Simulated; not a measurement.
## Quasiparticle gap of Ge3F2 (fluorine-terminated (110) film, 3 layers)

Aim: the quasiparticle gap of Ge3F2 (fluorine-terminated (110) film, 3 layers), starting from PBEsol.

Method: PBEsol, then G0W0 on it, plane waves, PAW.

**1. Starting point**

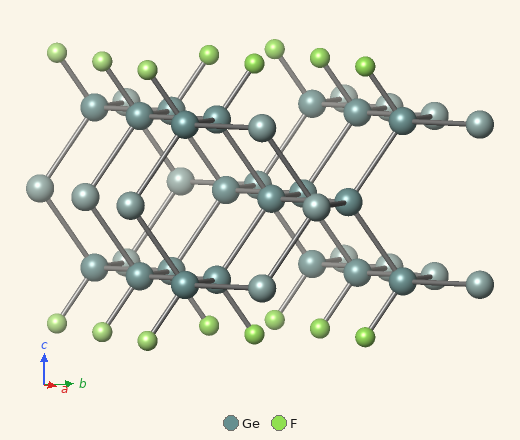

The cell as given, from the side, with the c axis up (germanium teal, fluorine green). 2×1×1 cells are drawn. Some periodic images of atoms are drawn too.

The cell holds 10 atoms: 6 Ge and 4 F. Cell: a = 4.001 Å, b = 5.658 Å, c = 40.700 Å, α = 90.0°, β = 90.0°, γ = 90.0°. It derives from Ge. Vacuum lies along c.

The start is a generated structure, not a measured one. The Coulomb interaction is cut off across the vacuum.

The logs state that the PAW files were generated under PBE.

**2. Relaxing the structure**

The structure is relaxed first.

This step: DFT, PBEsol, plane waves, PAW; PAW set soft_1.

Input file input.yaml:

```yaml
crystal:
  lattice:
    - [4.000810168, 0.0, 0.0]
    - [0.0, 5.658, 0.0]
    - [0.0, 0.0, 40.7]
  atoms:
    - { symbol: Ge, position: [0.0, 0.0, 0.4508499977] }
    - { symbol: Ge, position: [0.0, 0.75, 0.5] }
    - { symbol: Ge, position: [0.5, 0.5, 0.5] }
    - { symbol: Ge, position: [0.5, 0.25, 0.4508499977] }
    - { symbol: Ge, position: [0.0, 0.0, 0.5491500023] }
    - { symbol: Ge, position: [0.5, 0.25, 0.5491500023] }
    - { symbol: F, position: [0.0, 0.827601046, 0.4169563619] }
    - { symbol: F, position: [0.5, 0.422398954, 0.4169563619] }
    - { symbol: F, position: [0.0, 0.827601046, 0.5830436381] }
    - { symbol: F, position: [0.5, 0.422398954, 0.5830436381] }
  periodic: [true, true, false]
kpoints:
  mp_grid: { grid: [6, 4, 1] }
hamiltonian:
  xc: pbesol
  pseudopotentials: { kind: paw, paw: { folder: soft_1 }, xc_functional: pbe }
scf:
  occupations: { method: fermi_dirac, width: 0.02 }
relax:
  f_tol: 0.02
  max_steps: 100
```

The run is started by

```
$ dft run input.yaml --threads 3 --pin off --max-ram 92160MiB --backend cuda --events-out ev --progress --plain --runs-dir out --devices 1 --max-vram 13GiB
```

Numbers of over 12 decimals in the logs are rounded to 6 here.

Output:

```text
GPUs: using 1 of 1 available (devices: 1).
Engine: dft, x86_64-unknown-linux-gnu
Pseudopotentials: kind: paw
Pseudopotential: Ge, paw, valence charge 14, recommended cutoff 420 eV (normal), soft_1/Ge.paw
Pseudopotential: F, paw, valence charge 7, recommended cutoff 420 eV (normal), soft_1/F.paw
Functional definition: PBEsol
  exchange = pbesol_x
  correlation = pbesol_c
device memory: the entry about to start is reckoned to put 6.0 GiB on a device that reports 42.0 GiB free (of which the cap on the GPU budget leaves the run 13.0 GiB)
GPU FFT provider: cuFFT
GPU libraries: cuBLAS 13.8.2, cuFFT 12.4.0, cuSOLVER 12.3.4
Crystal: 10 atoms, lattice volume = 921.309 Å³
Basis set: ecut = 420 eV, 18095 PW (Γ), exchange–correlation on 54×80×576 points (8 copies of the dense FFT grid, shifted against one another)
Bands: 68, of which v1, the nominal top of the filled ones, is band 56 counted from 1 (55 counted from 0)
Symmetry: 8 space group operations
Space group: Pmma (ITA 51), of the structure as read, at distance tolerance 9.7e-5 Å
k-points: 12 of 24
Non-local potential: Ge, projectors of the file, l = 0: 2, l = 1: 2, l = 2: 3, l = 3: 1
Non-local potential: F, projectors of the file, l = 0: 2, l = 1: 2, l = 2: 1
PAW form: soft (Blöchl's): semilocal exchange-correlation on the pseudo side does not see the compensation charge
PAW frozen core: Ge, regenerated for the run's functional, and the local potential with it (the file was generated under x = pbe(κ = 0.804, μ = 0.219515), c = pbe(β = 0.066725))
PAW frozen core: F, regenerated for the run's functional, and the local potential with it (the file was generated under x = pbe(κ = 0.804, μ = 0.219515), c = pbe(β = 0.066725))
PAW one-centre angular grid: Ge, 590 points (default); XC on 64 Gauss nodes
PAW one-centre angular grid: F, 110 points (default); XC on 64 Gauss nodes
Initial density: superposition of atomic densities (neutral atoms: chi_scale 0, normalization atom)
Initial wavefunctions: pseudopotential atomic-orbital guess
GPU buffer pool allocated for 311040 grid points (all kernels)
GPU transforms: local potential and band sums: pruned to the plane-wave sphere, on 27×40×288
Functional: x = pbesol(κ = 0.804, μ = 0.123457), c = pbesol(β = 0.046)
SCF iter   1: F=—  HF=-28724.486770 eV  |F-HF|=—  |Δ(HF+E_count)|=         —  Δρ=3.45e-2  dr2=1.02e1  ethr=3.10e-3  ⟨swp⟩=9.0  Hψ=4037  notcnv=0  defer=16
preconditioner: auto → Resta (q_TF=auto, 1.920 Å⁻¹)  ε∞=1.4  [insulator: Δε(μ)=0.466 eV  Ē_g=21.455 eV  σ=0.020 eV  W_gap=1.00  n_scr=96 (ndim 8)  ℏωp=12.9 eV  f_vac=0.774  D(μ)=0.00/eV (n_scr^D=0)  ε∞_Penn≈1.4  vacuum switching on, ρ_ref=3.3e-2 e/Å³]
SCF iter   2: F=—  HF=-28722.857287 eV  |F-HF|=—  |Δ(HF+E_count)|=    1.63e0  Δρ=2.70e-2  dr2=4.84e0  ethr=3.10e-3  ⟨swp⟩=4.4  Hψ=1860  notcnv=0  defer=64
SCF iter   3: F=—  HF=-28721.996440 eV  |F-HF|=—  |Δ(HF+E_count)|=   8.61e-1  Δρ=8.46e-3  dr2=5.85e-1  ethr=3.10e-3  ⟨swp⟩=4.1  Hψ=1607  notcnv=0  defer=60
SCF iter   4: F=—  HF=-28721.924483 eV  |F-HF|=—  |Δ(HF+E_count)|=   7.20e-2  Δρ=2.79e-3  dr2=1.02e-1  ethr=5.22e-4  ⟨swp⟩=3.8  Hψ=1446  notcnv=0  defer=64
SCF iter   5: F=—  HF=-28721.908875 eV  |F-HF|=—  |Δ(HF+E_count)|=   1.56e-2  Δρ=7.69e-4  dr2=6.17e-3  ethr=9.07e-5  ⟨swp⟩=3.9  Hψ=1265  notcnv=0  defer=64
SCF iter   6: F=—  HF=-28721.908231 eV  |F-HF|=—  |Δ(HF+E_count)|=   6.44e-4  Δρ=2.26e-4  dr2=2.38e-4  ethr=5.51e-6  ⟨swp⟩=3.0  Hψ=1327  notcnv=0  defer=64
SCF iter   7: F=—  HF=-28721.908274 eV  |F-HF|=—  |Δ(HF+E_count)|=   4.36e-5  Δρ=4.83e-5  dr2=2.66e-5  ethr=2.12e-7  ⟨swp⟩=3.4  Hψ=1637  notcnv=0  defer=64
SCF iter   8: F=-28721.908276 eV  HF=-28721.908277 eV  |F-HF|=3.00e-7  |Δ(HF+E_count)|=   2.52e-6  Δρ=9.70e-6  dr2=7.35e-7  ethr=8.93e-9  ⟨swp⟩=6.0  Hψ=3354  notcnv=0
SCF 1 converged in 8 iterations: F = -28721.908276 eV  dr2 = 7.35e-7
  greatest PAW one-centre occupation: 0.999 electrons in one spin orbital (limit 2), on the Ge atom at site 5 (counted from 0), in its partial waves of l = 2
relax step   1: F+E_penalty+E_count = -28721.90827643 eV  Δ(F+E_penalty+E_count) = +0.000e0 eV  max|allowed force component| = 1.282e0 eV/Å  Δτ_max = 0.0000 Å  (8 SCF iters, dr2 threshold 1.00e-5 eV, accepted)
[...]
relax step   2: F+E_penalty+E_count = -28722.02117639 eV  Δ(F+E_penalty+E_count) = -1.129e-1 eV  max|allowed force component| = 5.641e-1 eV/Å  Δτ_max = 0.1544 Å  (6 SCF iters, dr2 threshold 1.00e-4 eV, accepted)
[...]
relax step   3: F+E_penalty+E_count = -28722.05953330 eV  Δ(F+E_penalty+E_count) = -3.836e-2 eV  max|allowed force component| = 3.575e-1 eV/Å  Δτ_max = 0.1947 Å  (6 SCF iters, dr2 threshold 1.99e-5 eV, accepted)
[...]
relax step   4: F+E_penalty+E_count = -28722.08435846 eV  Δ(F+E_penalty+E_count) = -2.483e-2 eV  max|allowed force component| = 2.857e-2 eV/Å  Δτ_max = 0.0829 Å  (6 SCF iters, dr2 threshold 2.48e-5 eV, accepted)
[...]
relax step   5: F+E_penalty+E_count = -28722.08435873 eV  Δ(F+E_penalty+E_count) = -2.732e-7 eV  max|allowed force component| = 2.852e-2 eV/Å  Δτ_max = 0.0000 Å  (3 SCF iters, accepted)
[...]
relax step   6: F+E_penalty+E_count = -28722.08483032 eV  Δ(F+E_penalty+E_count) = -4.716e-4 eV  max|allowed force component| = 4.327e-3 eV/Å  Δτ_max = 0.0119 Å  (6 SCF iters, accepted)
SCF converged after 6 iterations
Free energy (F): -28722.084830 eV
Harris-Foulkes:  -28722.084830 eV  (|F-HF|=1.51e-8)
Internal energy: -28722.084830 eV  (E = F + TS)
E sigma→0 (E₀):  -28722.084830 eV
Entropy (-TS):   -0.000000 eV (-0.000 meV/atom)
Fermi energy:    -6.493288 eV
--- Per-component energies (eV) ---
  E_band       = -2656.150437
  E_kinetic    = 1341.988935
  E_local      = -397616.987504  (includes V_loc(G=0)·N_el)
  E_nonlocal   = 1672.260811
  E_hartree    = 197386.747249
  E_xc         = -725.719294
  E_vxc        = -776.898585  (∫ρ·V_xc dr)
  E_paw        = -12632.059522  (= ΣΔE_a)
  E_vpaw       = -2049.988726  (= ΣTr[D̂ρ^β])
  E_aug_tail   = 0.002899  (compensation charges beyond the density's cutoff)
  E_ewald      = 181846.004198
  E_core_change = 5.677397  (= ΣΔE_core)
  E_smearing   = -0.000000  (= −TS)
  E_closure    = 0.000000  (closes the sum)
  Σ components = -28722.084830   (vs F -28722.084830, Δ=0.00e0)
--- Forces (eV/Å), atoms counted from 1 ---
  atom   1  Ge    -0.00000000    -0.00432652     0.00045926
  atom   2  Ge    -0.00000000     0.00357330     0.00000000
  atom   3  Ge     0.00000000    -0.00357330    -0.00000000
  atom   4  Ge     0.00000000     0.00432652     0.00045926
  atom   5  Ge    -0.00000000    -0.00432652    -0.00045926
  atom   6  Ge     0.00000000     0.00432652    -0.00045926
  atom   7  F     -0.00000000    -0.00064133    -0.00162721
  atom   8  F      0.00000000     0.00064133    -0.00162721
  atom   9  F     -0.00000000    -0.00064133     0.00162721
  atom  10  F      0.00000000     0.00064133     0.00162721
  max |Σ_I F_I| component: 3.47e-18 eV/Å
--- Relaxed structure (6 steps of the walk, 6 accepted, 0 SCFs on fresh bases) ---
  F+E_penalty+E_count = -28722.08483032 eV   max|allowed force component| = 4.327e-3 eV/Å
  cell:  # Å, volume = 921.3090 Å³
    - [4.000810168, 0.0, 0.0]
    - [0.0, 5.658, 0.0]
    - [0.0, 0.0, 40.7]
  atoms:
    - { symbol: Ge, position: [0, 0.00313411, 0.451040] }
    - { symbol: Ge, position: [0, 0.749380, 0.500000] }
    - { symbol: Ge, position: [0.5, 0.500620, 0.500000] }
    - { symbol: Ge, position: [0.5, 0.246866, 0.451040] }
    - { symbol: Ge, position: [0, 0.00313411, 0.548960] }
    - { symbol: Ge, position: [0.5, 0.246866, 0.548960] }
    - { symbol: F, position: [0, 0.818914, 0.416733] }
    - { symbol: F, position: [0.5, 0.431086, 0.416733] }
    - { symbol: F, position: [0, 0.818914, 0.583267] }
    - { symbol: F, position: [0.5, 0.431086, 0.583267] }
```

Run time: 15 s. Hardware: 1 × NVIDIA H100 80GB HBM3 (shared by 6 runs) with 3 threads of AMD EPYC 7R13 (Zen 3), shared host; peak memory 1.1 GiB.

Step by step:

```tsv
step	energy less that of the first step (eV)	largest force component (eV/Å)
1	0.0000	1.2820
2	-0.1129	0.5641
3	-0.1513	0.3575
4	-0.1761	0.0286
5	-0.1761	0.0285
6	-0.1766	0.0043
```

Forces are held to the 8 operations that the run works with; a distortion that breaks them can't arise in this run.

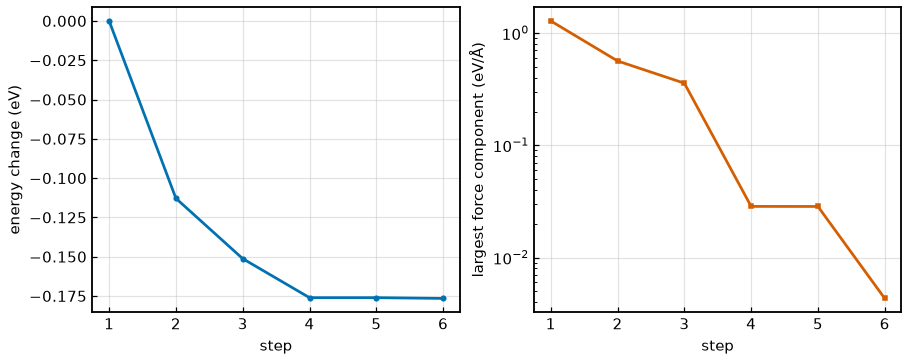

Energy and largest force along the relaxation.

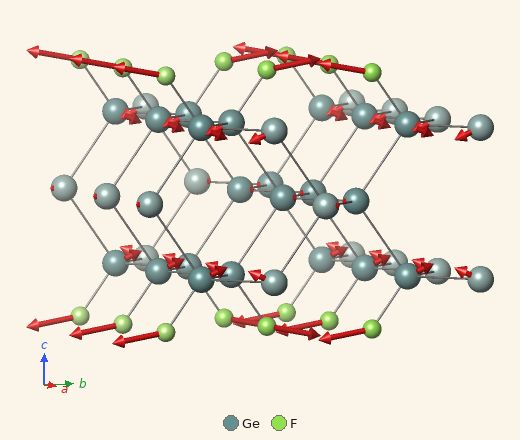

Displacements in the relaxation, exaggerated; the longest in the cell stands for 0.05 Å. 2×1×1 cells are drawn. Some periodic images of atoms are drawn too.

The atoms that moved most (Å):

```tsv
atom	dx	dy	dz	length
F8	0.000	0.049	-0.009	0.050
F10	0.000	0.049	0.009	0.050
F9	0.000	-0.049	0.009	0.050
F7	0.000	-0.049	-0.009	0.050
Ge4	0.000	-0.018	0.008	0.019
Ge6	0.000	-0.018	-0.008	0.019
Ge1	0.000	0.018	0.008	0.019
Ge5	0.000	0.018	-0.008	0.019
```

**3. The PBEsol band structure**

Levels along a band path and on the mesh show where this functional puts the band edges.

The cell differs from the one that the last finished run ended in (c 40.700 → 36.800 Å).

Input file input.yaml:

```yaml
crystal:
  lattice:
    - [4.000810168, 0.0, 0.0]
    - [0.0, 5.658, 0.0]
    - [0.0, 0.0, 36.8]
  atoms:
    - { symbol: Ge, position: [0.0, 0.0031341128, 0.4458517281] }
    - { symbol: Ge, position: [0.0, 0.7493803981, 0.5] }
    - { symbol: Ge, position: [0.5, 0.5006196019, 0.5] }
    - { symbol: Ge, position: [0.5, 0.2468658872, 0.4458517281] }
    - { symbol: Ge, position: [0.0, 0.0031341128, 0.5541482719] }
    - { symbol: Ge, position: [0.5, 0.2468658872, 0.5541482719] }
    - { symbol: F, position: [0.0, 0.8189139309, 0.4079086255] }
    - { symbol: F, position: [0.5, 0.4310860691, 0.4079086255] }
    - { symbol: F, position: [0.0, 0.8189139309, 0.5920913745] }
    - { symbol: F, position: [0.5, 0.4310860691, 0.5920913745] }
  periodic: [true, true, false]
kpoints:
  mp_grid: { grid: [6, 4, 1] }
  band_path:
    path: [[0, 0, 0], [0.5, 0, 0], [0.5, 0.5, 0], [0, 0.5, 0], [0, 0, 0]]
    npoints: 10
hamiltonian:
  xc: pbesol
  pseudopotentials: { kind: paw, paw: { folder: soft_1 }, xc_functional: pbe }
scf:
  occupations: { method: fermi_dirac, width: 0.02 }
  n_extra_bands: 7
output:
  eigenvalues: true
  forces: true
  stress: true
  write_density: true
  write_potential: true
  elf: true
  volumetric_format: npy
```

Output:

```text
[...]
GPUs: using 1 of 1 available (devices: 1).
[...]
GPU FFT provider: cuFFT
GPU libraries: cuBLAS 13.8.2, cuFFT 12.4.0, cuSOLVER 12.3.4
Crystal: 10 atoms, lattice volume = 833.026 Å³
Basis set: ecut = 420 eV, 16365 PW (Γ), exchange–correlation on 54×80×500 points (8 copies of the dense FFT grid, shifted against one another)
Bands: 63, of which v1, the nominal top of the filled ones, is band 56 counted from 1 (55 counted from 0)
Symmetry: 8 space group operations
[...]
k-points: 12 of 24
[...]
GPU buffer pool allocated for 270000 grid points (all kernels)
[...]
SCF iter   1: F=—  HF=-28724.861541 eV  |F-HF|=—  |Δ(HF+E_count)|=         —  Δρ=3.64e-2  dr2=1.10e1  ethr=3.10e-3  ⟨swp⟩=10.0  Hψ=3842  notcnv=0
[...]
SCF iter   9: F=-28722.084811 eV  HF=-28722.084811 eV  |F-HF|=2.16e-8  |Δ(HF+E_count)|=   9.76e-8  Δρ=2.95e-6  dr2=3.20e-8  ethr=8.93e-11  ⟨swp⟩=23.2  Hψ=9430  notcnv=0
SCF 1 converged in 9 iterations: F = -28722.084811 eV  dr2 = 3.20e-8
  Residual-converged pass: ⟨swp⟩=1.2  Hψ=825  notcnv=0  max |occ|·‖R‖ = 7.0e-9 eV (tolerance 1.0e-8 eV)  dr2=3.20e-8  dr2_onsite=1.04e-8  max |Δocc| = 9.8e-18
[...]
NSCF: frozen V_eff on 41 k-points
WARN: The output density's exchange-correlation potential varies sharply where the density is thin. Do not read a vacuum level from v_tot or v_xc, or from such a field of the output density. On a cell that repeats whose density bears no net charge and no dipole along the vacuum's axis use v_es (v_loc + v_h of the components); under efield.dipole_correction with no amplitude use v_es + v_field, which holds any externa [...]
SCF converged after 9 iterations
Free energy (F): -28722.084811 eV
[...]
Internal energy: -28722.084811 eV  (E = F + TS)
E sigma→0 (E₀):  -28722.084811 eV
Entropy (-TS):   -0.000000 eV (-0.000 meV/atom)
Fermi energy:    -6.493201 eV
[...]
--- Forces (eV/Å), atoms counted from 1 ---
  atom   1  Ge    -0.00000000    -0.00434100     0.00051869
  atom   2  Ge    -0.00000000     0.00358689    -0.00000000
  atom   3  Ge     0.00000000    -0.00358689     0.00000000
  atom   4  Ge     0.00000000     0.00434100     0.00051869
  atom   5  Ge    -0.00000000    -0.00434100    -0.00051869
  atom   6  Ge     0.00000000     0.00434100    -0.00051869
  atom   7  F     -0.00000000    -0.00054717    -0.00165421
  atom   8  F      0.00000000     0.00054717    -0.00165421
  atom   9  F     -0.00000000    -0.00054717     0.00165421
  atom  10  F      0.00000000     0.00054717     0.00165421
  max |Σ_I F_I| component: 1.08e-19 eV/Å
--- 2D stress c σ (N/m, compression-positive) ---
        2.468215      -0.000000       0.000000
       -0.000000       0.641517       0.000000
        0.000000       0.000000       0.000000
  P = ½ c Tr σ = 1.5549 N/m
--- Band table (eV; the first three rows and the last of 12) ---
  k-point 0: bands = [... 52 lower, -8.9410, -8.5661, -7.5463, -6.7891, -5.8454, -5.5659, -5.0100, -4.6423, ... 3 higher]
  k-point 1: bands = [... 52 lower, -8.7417, -8.3139, -7.5073, -7.2605, -6.1759, -5.2364, -5.2256, -4.3365, ... 3 higher]
  k-point 2: bands = [... 52 lower, -8.3532, -7.8685, -7.6219, -7.4681, -6.1743, -5.5424, -5.0362, -4.1344, ... 3 higher]
  k-point 11: bands = [... 52 lower, -8.8097, -8.8097, -8.7033, -8.7033, -5.2587, -5.2587, -3.3545, -3.3545, ... 3 higher]
```

Run time: 10 s. Hardware: 1 × NVIDIA H100 80GB HBM3 (shared by 6 runs) with 3 threads; peak memory 1.4 GiB; 14 s of CPU time.

Numbers from this step:

```
filled bands                    : 56
gap                             : 0.5809 eV
valence top at                  : Γ
conduction bottom at            : k = (0.000, 0.350, 0.000)
least direct gap                : 0.9390 eV
cell height                     : 36.8 Å
thickness between outer atoms   : 6.778 Å
ionisation potential (top face) : 6.789 eV
electron affinity (top face)    : 6.208 eV
```

Over mesh and path the gap is 0.581 eV, from k = Γ to k = (0.000, 0.350, 0.000). The least direct gap found is 0.939 eV, at k = (0.000, 0.100, 0.000). The program's warnings for this run: xc potential rough in thin density.

The electronic bands at the labelled points (eV, zero at the top of the highest nominally filled band):

```tsv
point	band 53	band 54	band 55	band 56	band 57	band 58	band 59	band 60
Γ	-2.15	-1.78	-0.76	0.00	0.94	1.22	1.78	2.15
X	-2.80	-2.80	-1.62	-1.62	1.67	1.67	2.31	2.31
S	-2.02	-2.02	-1.91	-1.91	1.53	1.53	3.43	3.43
Y	-1.56	-1.08	-0.83	-0.68	0.61	1.25	1.75	2.65
Γ	-2.15	-1.78	-0.76	0.00	0.94	1.22	1.78	2.15
```

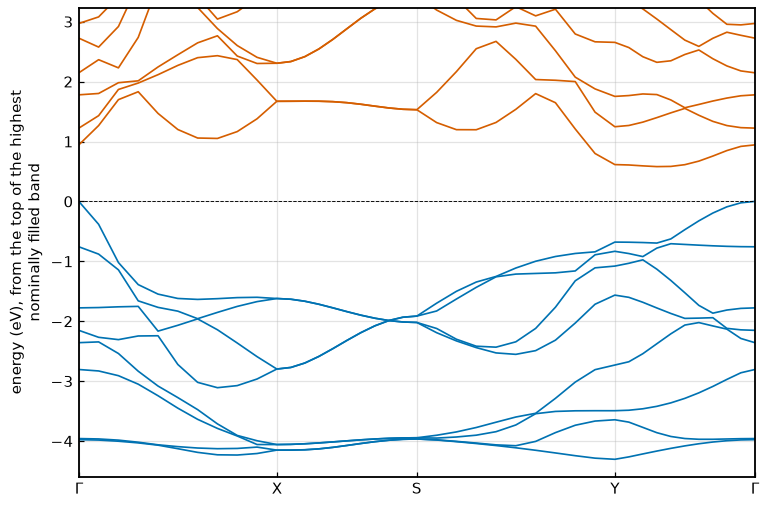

Electronic bands along the path; lines of filled and empty bands in two colours.

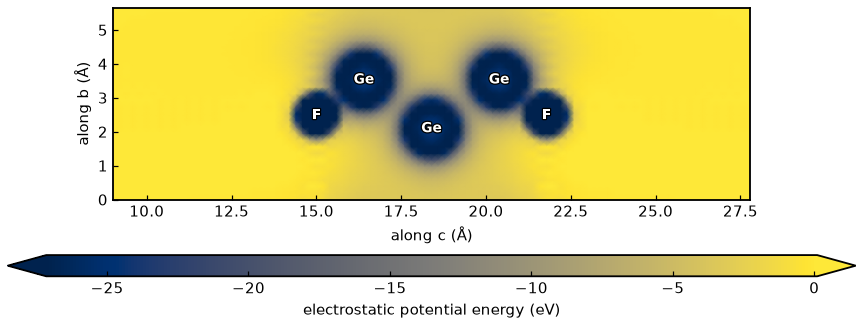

Electrostatic potential energy in the cb plane at fractional x = 0.000, with atoms of Ge and F within 0.2 Å of it. With pseudopotentials it is smooth inside the atoms' cores, unlike the true potential. The map starts off the cell's origin, so that atoms lie inside it. The far vacuum is left out of the map.

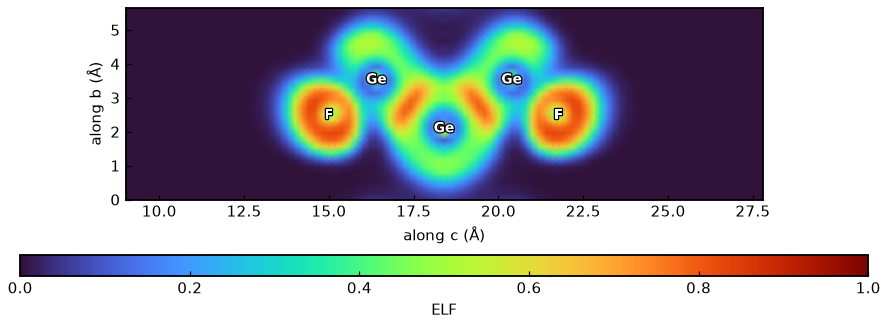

ELF in the cb plane at fractional x = 0.000, with atoms of Ge and F within 0.2 Å of it. It is the smooth field of the valence electrons, not physical close to the nuclei. The map starts off the cell's origin, so that atoms lie inside it. The far vacuum is left out of the map.

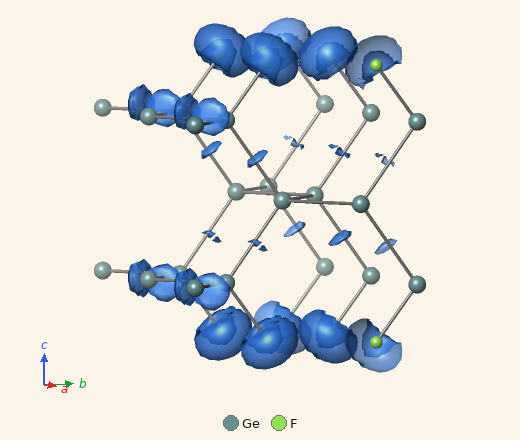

Surface of ELF = 0.77. 2×1×1 cells are drawn.

(Part 1 of 2 ends here.)

[Paths, hosts, dates, memory and timing lines, banners, echoed tables and standing remarks are left out of the program output.]

[Logs are printed without paths, hosts, clocks, repeated set-up lines and the standing remarks that a program may print on its own settings, such as how far it seeks lower states.]

[Runs of the session that timed out or met a known fault of the program may be left out.]

[Cells called generated may have been cut or substituted from an entry of the Crystallography Open Database or the Materials Project.]

[Hosts, paths, dates, database ids (printed as entryN), source tags and the programs' standing remarks are cut or masked in the printed files.]
